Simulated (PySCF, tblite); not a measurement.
# C₄H₇F₃SeSi: geometry, infrared bands and NMR shifts

Wanted: the infrared bands and NMR shifts of C₄H₇F₃SeSi (`C=CC[SiH2][Se]C(F)(F)F`), by calculation.

The runs use tblite 0.8.0 and PySCF 2.14.0, with density-fitted response routines of our own; the level of theory stands in each step. All values are computed, except where a source is named. Atoms are numbered from 0 throughout.

## Step 1: The starting structure

16 atoms, charge 0, multiplicity 1; geometry from: force field or distance geometry start.

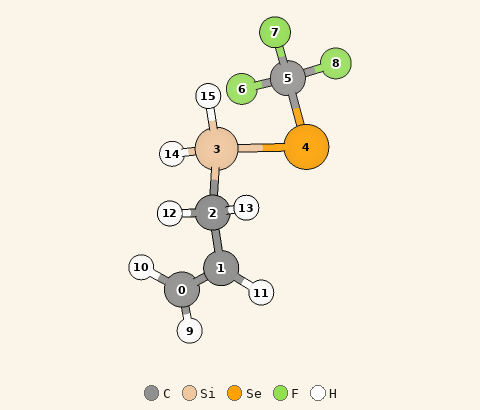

As it starts; carbon grey, silicon light orange, selenium orange, fluorine green, hydrogen white, atoms numbered.

## Step 2: Optimising the geometry with GFN2-xTB

What the job is given:

```
{"job": {"kind": "relax", "xc": "GFN2-xTB", "basis": "xTB"}, "charge": 0, "multiplicity": 1}
C     -2.408000    -1.318500    -0.017900
C     -1.990300    -0.286800     0.715700
C     -1.444100     0.964000     0.107500
Si     0.236900     0.690500    -0.660800
Se     1.693500    -0.016000     0.975400
C      3.176600    -0.188400    -0.284300
F      2.871400    -1.109400    -1.264600
F      3.458800     1.039600    -0.862600
F      4.304900    -0.620100     0.407500
H     -2.814900    -2.206900     0.466800
H     -2.383200    -1.275300    -1.103100
H     -2.057500    -0.359500     1.809100
H     -2.158900     1.338800    -0.664300
H     -1.349600     1.747600     0.884100
H      0.136700    -0.331900    -1.701300
H      0.720100     1.941200    -1.228100
```

Command:

```sh
$ OMP_NUM_THREADS=1 python probes_run.py task.json out
```

The driver reads the jobs from task.json and runs them one after another.

The program printed:

```text
step      E/eV     max force
  0    -849.58482    2.292
  1    -849.77306    1.103
  2    -849.82955    0.902
  3    -849.84877    0.434
  4    -849.85741    0.161
  5    -849.86202    0.210
  6    -849.86538    0.225
  7    -849.86858    0.128
  8    -849.87014    0.125
  9    -849.87132    0.113
 10    -849.87239    0.115
 11    -849.87332    0.082
 12    -849.87396    0.083
 13    -849.87451    0.107
 14    -849.87516    0.098
 15    -849.87581    0.066
 16    -849.87628    0.042
 17    -849.87658    0.041
 18    -849.87689    0.057
 19    -849.87738    0.079
 20    -849.87813    0.088
 21    -849.87917    0.106
 22    -849.88035    0.086
 23    -849.88166    0.105
 24    -849.88335    0.129
 25    -849.88570    0.147
 26    -849.88885    0.206
 27    -849.89254    0.195
 28    -849.89606    0.128
 29    -849.89895    0.136
 30    -849.90119    0.156
 31    -849.90025    0.272
 32    -849.90515    0.133
 33    -849.90665    0.079
 34    -849.90834    0.087
 35    -849.90907    0.075
 36    -849.90996    0.059
 37    -849.91063    0.074
 38    -849.91120    0.056
 39    -849.91180    0.053
 40    -849.91263    0.068
 41    -849.91329    0.074
 42    -849.91445    0.074
 43    -849.91560    0.091
 44    -849.91693    0.096
 45    -849.91832    0.086
 46    -849.91969    0.078
 47    -849.92085    0.086
 48    -849.92179    0.075
 49    -849.92255    0.059
 50    -849.92320    0.056
 51    -849.92384    0.059
 52    -849.92450    0.057
 53    -849.92509    0.093
 54    -849.92574    0.053
 55    -849.92643    0.049
 56    -849.92689    0.058
 57    -849.92737    0.066
 58    -849.92800    0.075
 59    -849.92872    0.080
 60    -849.92946    0.079
 61    -849.93009    0.064
 62    -849.93061    0.044
 63    -849.93108    0.045
 64    -849.93155    0.042
 65    -849.93200    0.038
 66    -849.93236    0.036
 67    -849.93266    0.041
 68    -849.93289    0.036
 69    -849.93296    0.080
 70    -849.93323    0.032
 71    -849.93346    0.030
 72    -849.93375    0.058
 73    -849.93405    0.059
 74    -849.93438    0.051
 75    -849.93478    0.057
 76    -849.93525    0.066
 77    -849.93567    0.067
 78    -849.93595    0.054
 79    -849.93619    0.059
 80    -849.93638    0.035
 81    -849.93652    0.035
 82    -849.93672    0.049
 83    -849.93696    0.048
 84    -849.93719    0.043
 85    -849.93741    0.035
 86    -849.93763    0.036
 87    -849.93785    0.040
 88    -849.93807    0.034
 89    -849.93825    0.031
 90    -849.93839    0.024
 91    -849.93850    0.028
 92    -849.93864    0.044
 93    -849.93885    0.046
 94    -849.93906    0.042
 95    -849.93924    0.035
 96    -849.93937    0.026
 97    -849.93948    0.038
 98    -849.93959    0.023
 99    -849.93971    0.027
100    -849.93983    0.036
101    -849.93995    0.046
102    -849.94010    0.056
103    -849.94027    0.045
104    -849.94040    0.027
105    -849.94049    0.024
106    -849.94059    0.034
107    -849.94075    0.050
108    -849.94105    0.069
109    -849.94149    0.065
110    -849.94191    0.038
111    -849.94216    0.057
112    -849.94240    0.049
113    -849.94265    0.044
114    -849.94318    0.036
115    -849.94366    0.050
116    -849.94400    0.039
117    -849.94413    0.025
118    -849.94422    0.025
119    -849.94430    0.019
120    -849.94439    0.024
121    -849.94445    0.024
122    -849.94451    0.025
123    -849.94460    0.020
124    -849.94469    0.017
125    -849.94474    0.017
126    -849.94476    0.011
127    -849.94478    0.012
128    -849.94480    0.011
129    -849.94483    0.015
130    -849.94486    0.018
131    -849.94489    0.017
132    -849.94493    0.015
133    -849.94497    0.014
134    -849.94500    0.011
135    -849.94502    0.010
136    -849.94504    0.011
137    -849.94507    0.015
138    -849.94512    0.018
139    -849.94519    0.018
140    -849.94526    0.020
141    -849.94530    0.019
142    -849.94534    0.013
143    -849.94539    0.016
144    -849.94544    0.017
145    -849.94548    0.026
146    -849.94552    0.017
147    -849.94556    0.011
148    -849.94559    0.008
```

Hardware: 1 thread of Arm Neoverse V2, shared host.

The steps of the relaxation: (not every step is listed)

| step | energy from step 0 (eV) | largest force (eV/Å) |
| --- | --- | --- |
| 0 | 0.0000 | 2.2919 |
| 1 | -0.1882 | 1.1033 |
| 2 | -0.2447 | 0.9019 |
| 3 | -0.2639 | 0.4336 |
| 4 | -0.2726 | 0.1612 |
| 5 | -0.2772 | 0.2102 |
| 6 | -0.2806 | 0.2248 |
| 7 | -0.2838 | 0.1280 |
| 8 | -0.2853 | 0.1253 |
| 21 | -0.2944 | 0.1058 |
| 34 | -0.3235 | 0.0873 |
| 47 | -0.3360 | 0.0860 |
| 60 | -0.3446 | 0.0792 |
| 73 | -0.3492 | 0.0588 |
| 86 | -0.3528 | 0.0358 |
| 99 | -0.3549 | 0.0266 |
| 112 | -0.3576 | 0.0489 |
| 125 | -0.3599 | 0.0166 |
| 138 | -0.3603 | 0.0182 |
| 143 | -0.3606 | 0.0164 |
| 144 | -0.3606 | 0.0170 |
| 145 | -0.3607 | 0.0261 |
| 146 | -0.3607 | 0.0166 |
| 147 | -0.3607 | 0.0114 |
| 148 | -0.3608 | 0.0082 |

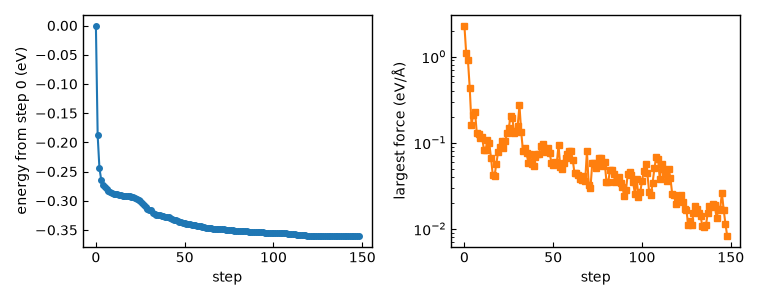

Energy and largest force along the relaxation.

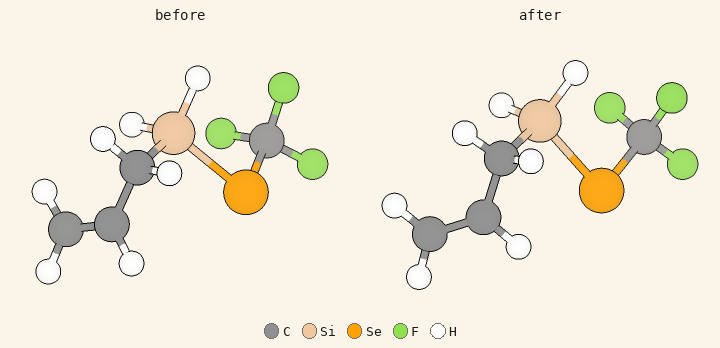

The geometry before (left) and after (right).

Distances of close pairs at the start and the end, largest changes first:

| bond | before (Å) | after (Å) | change (Å) |
| --- | --- | --- | --- |
| C5–F8 | 1.392 | 1.325 | -0.067 |
| C5–F7 | 1.386 | 1.337 | -0.049 |
| C5–F6 | 1.379 | 1.339 | -0.041 |
| C2–Si3 | 1.868 | 1.906 | +0.038 |
| C2–H12 | 1.117 | 1.089 | -0.028 |
| Si3–Se4 | 2.302 | 2.326 | +0.024 |
| Se4–C5 | 1.953 | 1.937 | -0.016 |
| C2–H13 | 1.107 | 1.092 | -0.015 |

The end geometry stands in the next job.

## Step 3: Vibrational analysis with GFN2-xTB

What the job is given:

```
{"job": {"kind": "ir", "xc": "GFN2-xTB", "basis": "xTB"}, "charge": 0, "multiplicity": 1}
C     -2.818043    -1.206672     0.252236
C     -1.827928    -0.413175     0.614230
C     -1.429072     0.833506    -0.101995
Si     0.292670     0.633228    -0.894614
Se     1.559410    -0.382935     0.770536
C      3.244711    -0.080634    -0.135932
F      3.237368    -0.580233    -1.377792
F      3.527461     1.220921    -0.252324
F      4.242273    -0.652838     0.522938
H     -3.060087    -2.101649     0.798182
H     -3.436784    -0.983758    -0.601773
H     -1.217092    -0.654849     1.480631
H     -2.158840     1.081595    -0.870655
H     -1.396723     1.662326     0.608053
H      0.299969    -0.280470    -2.037782
H      0.933108     1.914581    -1.194871
```

The program printed:

```text
mode    cm-1     km/mol
  1      25.2      0.53
  2      35.6      0.16
  3      41.8      0.61
  4      74.4      0.91
  5      90.6      0.50
  6     127.9      0.50
  7     248.4      4.67
  8     255.8      0.48
  9     262.5      1.87
 10     309.8     20.29
 11     344.1     41.33
 12     405.0      5.93
 13     444.2     34.12
 14     470.1     15.72
 15     475.4     13.03
 16     550.1      1.80
 17     596.9      9.15
 18     647.3    222.56
 19     659.8    121.11
 20     739.1    195.07
 21     769.1    114.75
 22     792.4    143.70
 23     892.4     13.59
 24     947.7     19.73
 25    1012.6    315.82
 26    1015.6     10.68
 27    1038.5    288.87
 28    1048.9     27.73
 29    1088.7    304.36
 30    1163.7     24.02
 31    1202.4     15.27
 32    1290.6      7.92
 33    1405.7      4.43
 34    1443.5      3.72
 35    1711.7     22.86
 36    2259.3    197.89
 37    2262.5    222.16
 38    2962.3     14.84
 39    2991.3     52.90
 40    3009.5     31.72
 41    3099.7     20.36
 42    3133.1     26.07
```

Which atoms move in the most intense modes:

| cm⁻¹ | km/mol | atoms |
| --- | --- | --- |
| 647 | 222.6 | H14 19 %, H15 17 %, C5 16 %, F6 14 % |
| 739 | 195.1 | H14 47 %, H15 41 % |
| 792 | 143.7 | C2 28 %, H12 26 %, H13 25 % |
| 1013 | 315.8 | C5 59 %, F6 16 %, F7 14 % |
| 1038 | 288.9 | C5 71 %, F7 16 %, F6 12 % |
| 1089 | 304.4 | C5 70 %, F8 28 % |
| 2259 | 197.9 | H15 96 % |
| 2262 | 222.2 | H14 95 % |

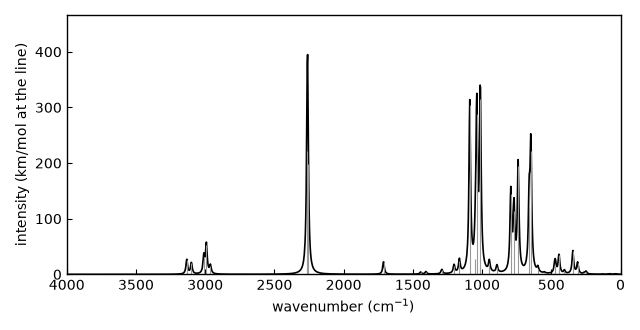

The infrared spectrum from these modes, unscaled. Lines are broadened to a width of 14 cm⁻¹ (Lorentzian).

## Step 4: Nuclear shieldings: PBE0/pcSseg-1

Settings changed since step 3:

```diff
@@ -1,2 +1,2 @@
-{"job": {"kind": "ir", "xc": "GFN2-xTB", "basis": "xTB"}, "charge": 0, "multiplicity": 1}
+{"job": {"kind": "nmr", "xc": "PBE0", "basis": "pcSseg-1"}, "charge": 0, "multiplicity": 1}
 C     -2.818043    -1.206672     0.252236
```

Method: GIAO PBE0/pcSseg-1 NMR shielding, non-relativistic, gas phase.

The program printed:

```text
coarse grid: 67672 points
cycle   1  E = -3145.8588322936  dE =  1.980e-01  |g| = 1.132e+00  |ddm| = 3.701e+00
cycle   2  E = -3145.6746385366  dE =  1.842e-01  |g| = 1.484e+00  |ddm| = 1.269e+00
cycle   3  E = -3146.0277449835  dE = -3.531e-01  |g| = 1.827e-01  |ddm| = 8.485e-01
cycle   4  E = -3146.0322947130  dE = -4.550e-03  |g| = 5.643e-02  |ddm| = 1.412e-01
cycle   5  E = -3146.0328051210  dE = -5.104e-04  |g| = 1.816e-02  |ddm| = 5.838e-02
cycle   6  E = -3146.0328853327  dE = -8.021e-05  |g| = 5.151e-03  |ddm| = 1.836e-02
cycle   7  E = -3146.0328916895  dE = -6.357e-06  |g| = 1.258e-03  |ddm| = 5.142e-03
final grid: 142248 points
cycle   8  E = -3146.0329133482  dE =  2.595e-07  |g| = 1.718e-03  |ddm| = 3.159e-03
cycle   9  E = -3146.0329122767  dE =  1.072e-06  |g| = 2.674e-03  |ddm| = 3.470e-03
cycle  10  E = -3146.0329140959  dE = -1.819e-06  |g| = 2.833e-04  |ddm| = 2.120e-03
cycle  11  E = -3146.0329141171  dE = -2.123e-08  |g| = 3.576e-05  |ddm| = 2.839e-04
cycle  12  E = -3146.0329141173  dE = -1.965e-10  |g| = 6.712e-06  |ddm| = 2.895e-05
converged SCF energy = -3146.0329141173

GIAO shielding tensors (ppm)
atom      isotropic    diamagn.    paramagn.     s11        s22        s33       span
  0 C       64.410     252.150    -187.740    -48.210     84.790    156.650    204.860
  1 C       45.864     258.432    -212.568    -75.897     54.479    159.010    234.906
  2 C      164.378     253.558     -89.180    152.137    157.979    183.017     30.880
  3 Si     366.511     880.172    -513.661    334.089    363.836    401.610     67.522
  4 Se    1672.326    3003.201   -1330.875    997.876   1452.874   2566.228   1568.352
  5 C       41.304     248.573    -207.268     25.834     36.735     61.344     35.510
  6 F      202.875     475.603    -272.728    120.114    175.328    313.183    193.069
  7 F      205.946     473.669    -267.723    126.249    178.512    313.077    186.828
  8 F      218.675     467.706    -249.031    140.595    198.159    317.270    176.675
  9 H       26.396      29.282      -2.885     22.965     25.204     31.020      8.055
 10 H       26.205      30.332      -4.126     22.493     25.407     30.716      8.222
 11 H       25.966      33.407      -7.441     22.679     23.247     31.972      9.293
 12 H       29.721      31.348      -1.627     25.816     27.945     35.403      9.587
 13 H       29.524      30.732      -1.209     25.820     27.392     35.358      9.538
 14 H       26.469      29.633      -3.164     21.973     25.461     31.972      9.999
 15 H       26.284      29.378      -3.094     21.658     25.919     31.274      9.616
```

It took 41 s on 1 thread of Arm Neoverse V2, shared host; peak memory 0.92 GiB.

The references, computed at this level on geometries of the same kind, shield at (ppm): ¹H TMS 31.72, ¹³C TMS 186.9, ²⁹Si TMS 349.2, ¹⁹F CFCl3 170.9, ⁷⁷Se Me2Se 1758. Their shielding less the atom's gives the shift. The references are single molecules in the gas phase, so shifts against H2O, NH3, PH3, H3PO4 or CFCl3 are not on the usual liquid scales and can be off by tens of ppm. Atoms listed in one row are averaged.

| atoms | environment | σ (ppm) | δ (ppm) |
| --- | --- | --- | --- |
| C5 | CF3 carbon | 41.3 | 145.6 |
| C1 | alkene CH | 45.9 | 141.1 |
| C0 | terminal =CH2 carbon | 64.4 | 122.5 |
| C2 | allylic sp3 CH2 bonded to Si | 164.4 | 22.5 |
| H11 | hydrogen on an alkene CH | 25.97 | 5.75 |
| H10 | hydrogen on a terminal =CH2 carbon | 26.21 | 5.51 |
| H14, H15 | hydrogen on a silicon bonded to C, Se | 26.38 | 5.34 |
| H9 | hydrogen on a terminal =CH2 carbon | 26.40 | 5.32 |
| H12, H13 | hydrogen on an allylic sp3 CH2 bonded to Si | 29.62 | 2.09 |
| Si3 | silicon bonded to C, Se, 2 H | 366.5 | -17.4 |
| Se4 | selenium bonded to C, Si | 1672 | 86 |
| F6, F7, F8 | fluorine of a CF3 group | 209.2 | -38.2 |

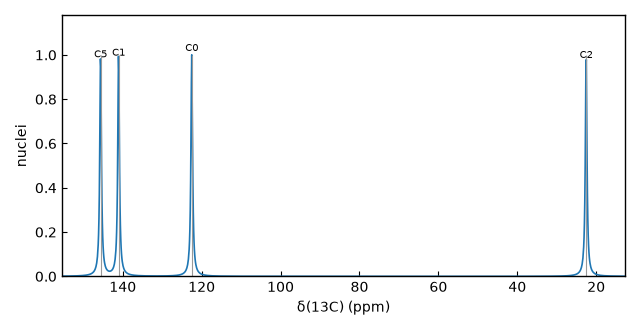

¹³C lines at the computed shifts, without couplings. Lines are broadened to a width of 0.49 ppm (Lorentzian).

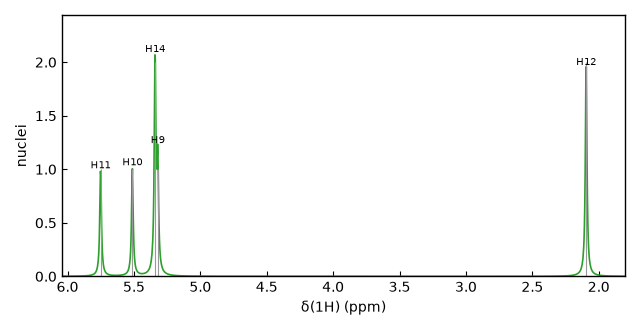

¹H lines at the computed shifts, without couplings. Lines are broadened to a width of 0.01 ppm (Lorentzian).

The run also stored atomic charges by several schemes (e):

| atoms | Mulliken | IAO | Hirshfeld | ESP fit |
| --- | --- | --- | --- | --- |
| C0 | -0.13 | -0.32 | -0.10 | -0.47 |
| C1 | -0.29 | -0.13 | -0.04 | -0.21 |
| C2 | -0.48 | -0.53 | -0.15 | -0.14 |
| Si3 | 0.69 | 0.66 | 0.31 | 0.23 |
| Se4 | -0.35 | -0.10 | -0.06 | -0.24 |
| C5 | 0.71 | 0.67 | 0.23 | 0.38 |
| F6, F7, F8 | -0.25 | -0.27 | -0.09 | -0.13 |

ESP fit charges:

C0 -0.47; C1 -0.21; C2 -0.14; Si3 0.23; Se4 -0.24; C5 0.38; F6 -0.15; F7 -0.15; F8 -0.09; H9 0.19; H10 0.21; H11 0.25; H12 0.13; H13 0.09; H14 -0.01; H15 -0.03

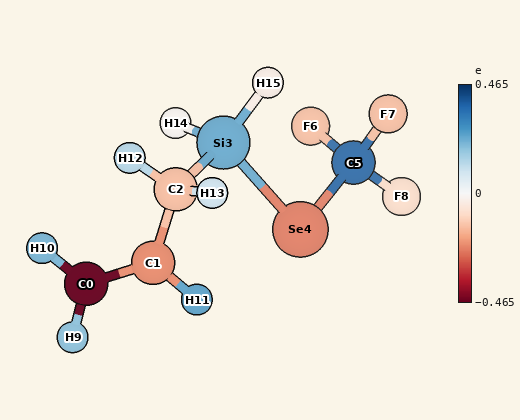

ESP fit charges, as colours on the atoms.

Mayer bond orders: C0–C1 1.98, C1–C2 1.03, C2–Si3 0.91, Si3–Se4 0.83, Se4–C5 1.01, C5–F6 0.98, C5–F7 0.99, C5–F8 1.02.

## Step 5: Outcome

| quantity | value |
| --- | --- |
| strongest single infrared mode (GFN2-xTB) | 1013 cm⁻¹, 316 km/mol |
| zero-point energy (GFN2-xTB) | 62.0 kcal/mol |
| ¹³C shifts against TMS (PBE0/pcSseg-1) | 145.6, 141.1, 122.5, 22.5 ppm |
| ¹H shifts against TMS (PBE0/pcSseg-1, means over atoms taken as alike) | 5.75, 5.51, 5.34, 5.32, 2.09 ppm |
| ²⁹Si shifts against TMS (PBE0/pcSseg-1) | -17.4 ppm |
| ⁷⁷Se shifts against Me2Se (PBE0/pcSseg-1) | 86 ppm |
| ¹⁹F shifts against CFCl3 (PBE0/pcSseg-1, means over atoms taken as alike) | -38.2 ppm |

In words: Over 148 steps the energy fell by 0.361 eV; of the close pairs, C5–F8 changed most, 1.392 to 1.325 Å. No mode is imaginary among the 42: a minimum at this level. Unscaled tight-binding wavenumbers are off by several per cent, some by more. Its intensities can rank the bands wrongly. H11 (hydrogen on an alkene CH) lies farthest downfield among hydrogen, at 5.75 ppm; a vinylic proton, deshielded by the sp2 carbon and the C=C anisotropy. At PBE0/pcSseg-1: The largest span, 1568 ppm, is at Se4, where the paramagnetic term is -1331 ppm. Spin-orbit coupling is left out, which matters for shieldings and couplings at and beside the heavy atoms.
